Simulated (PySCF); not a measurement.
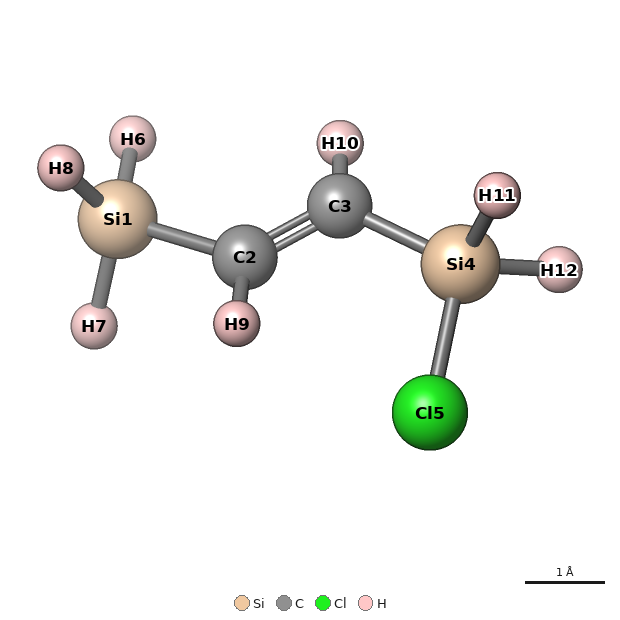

Orthographic view. Atoms fade into the background with distance from the viewer. Geometry: a frame of a GFN2-xTB molecular-dynamics simulation, not a minimum.

Write a Z-matrix (Å, degrees) in the order of the atom numbers, with these reference atoms: 2 to 1; 3 to 2, 1; 4 to 3, 2, 1; 5 to 4, 3, 2; 6 to 1, 2, 3; 7 to 1, 6, 2; 8 to 1, 7, 6; 9 to 2, 3, 4; 10 to 3, 2, 9; 11 to 4, 3, 10; 12 to 4, 11, 3.

```
Si 
C    1   1.899
C    2   1.374   1   126.3
Si   3   1.803   2   121.9   1  -166.6
Cl   4   2.038   3   108.8   2     3.0
H    1   1.559   2   113.8   3    15.1
H    1   1.488   6   110.8   2  -106.6
H    1   1.393   7   125.3   6   130.8
H    2   1.122   3   119.0   4    20.2
H    3   1.131   2   113.0   9   177.0
H    4   1.475   3   105.3  10    88.4
H    4   1.572  11   102.8   3   126.7
```

Timing: the PBE0/pcSseg-1 NMR shielding run behind this (12 atoms in its input) took 29 s of wall time on one thread (processor not recorded).
